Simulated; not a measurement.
# H₆SSi₂: what the fields show

The calculation's input:

```
crystal:
  periodic: [false, false, false]
  atoms:
    - {symbol: Si, position_ang: [-0.676982, 1.083705, -0.879815]}
    - {symbol: Si, position_ang: [0.574130, -0.621830, 0.116915]}
    - {symbol: S, position_ang: [-0.171936, -0.828755, 2.115320]}
    - {symbol: H, position_ang: [-2.117517, 0.717358, -0.897186]}
    - {symbol: H, position_ang: [-0.209516, 1.284064, -2.277785]}
    - {symbol: H, position_ang: [-0.505271, 2.352012, -0.123791]}
    - {symbol: H, position_ang: [0.419393, -1.894115, -0.639676]}
    - {symbol: H, position_ang: [2.020712, -0.271966, 0.126055]}
    - {symbol: H, position_ang: [0.666989, -1.820473, 2.459962]}
basis:
  gaussian: {orbitals: def2-TZVPP}
hamiltonian: {xc: pbe0, dispersion: d4}
output: {orbitals: {seedname: orbitals}}
```

Command:

```sh
dft run in.yaml --threads 2 --pin off --events-out ev --progress --plain --max-ram 4352MiB
```

Geometry: PBE0-D4/def2-TZVP.

Theory: RKS PBE0-D4/def2-TZVPP.

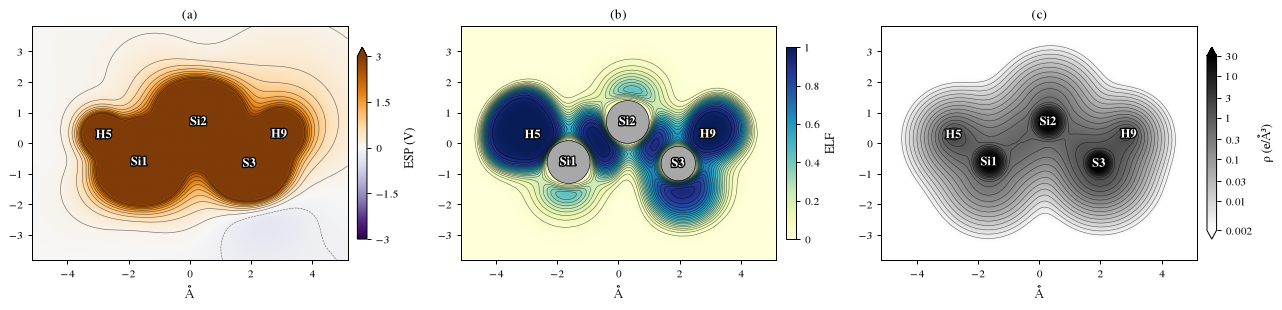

Figure 1. (a) electrostatic potential; (b) ELF; (c) total electron density on the plane of atoms Si1, Si2 and S3. Grey discs cover the atomic cores in the ELF map.

Interpret the plot.

Answer. The plane passes through Si, S and H nuclei.
Si–S (2.14 Å): the density is about 0.82 e/Å³ at the midpoint; the ELF peaks at about 0.90 between the atoms; a shared electron pair.
Si–Si (2.34 Å): ρ is about 0.64 e/Å³ halfway; the ELF peaks at about 1 between the atoms; localised, covalent bonding.
S–H (1.34 Å): the density is about 1.5 e/Å³ at the midpoint; the ELF climbs to about 1 towards the hydrogen, as it does in any bond to H.
Si–H (1.49 Å): ρ at the midpoint is about 0.8 e/Å³; the ELF climbs to about 1 towards the hydrogen.
The ELF also peaks beside S3, away from the bonds: lone-pair regions.
In this plane, outside the dense part of the molecule, the potential is most negative (−0.4 V) near S3.

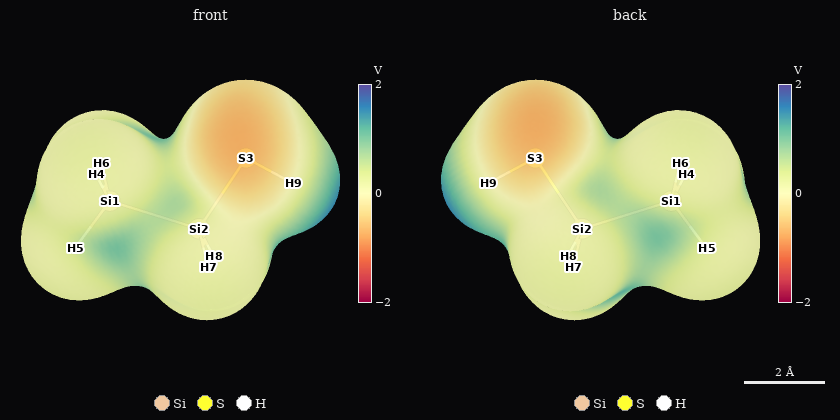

Figure 2. The electrostatic potential painted on the density surface at 0.002 e/bohr³, seen from the front and from behind; red is negative and blue positive.

Which sites attract a positive test charge, and which a negative one?

Answer. A positive charge is drawn to the negative regions and a negative charge to the positive ones. The most negative region (about −0.7 V) lies over S3, the most positive (about +1.5 V) over H9.

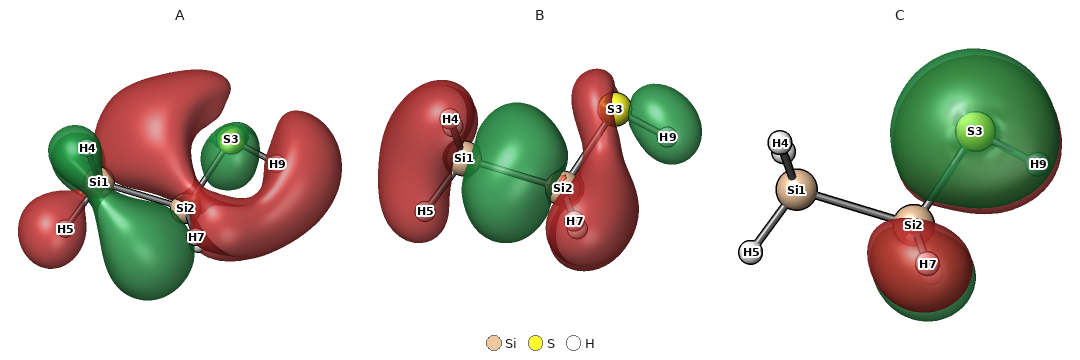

Figure 3. Three frontier orbitals at ±0.06 Å⁻³ᐟ² (green and red are the two phases), in no order.

Order the three orbitals by energy and name them.

Answer. B is the HOMO−1 (−8.46 eV). By Hirshfeld shares it lies mainly on Si1 (about 35 %) and Si2 (about 35 %). C is the HOMO (−7.50 eV). Its weight (Hirshfeld) is mainly on S3 (about 80 %); largely a lone pair of S3. A is the LUMO (−0.40 eV). Its weight (Hirshfeld) is mainly on Si2 (about 30 %), Si1 (about 25 %), S3 (about 20 %) and H9 (about 10 %).

What is the HOMO–LUMO gap?

Answer. 7.10 eV between the orbital energies.

Run time: the PBE0-D4/def2-TZVPP run behind this (9 atoms in its input) took 7.5 s of wall time on 2 threads of Intel Xeon at 2.5 GHz. The host was shared, and the program was a development build.
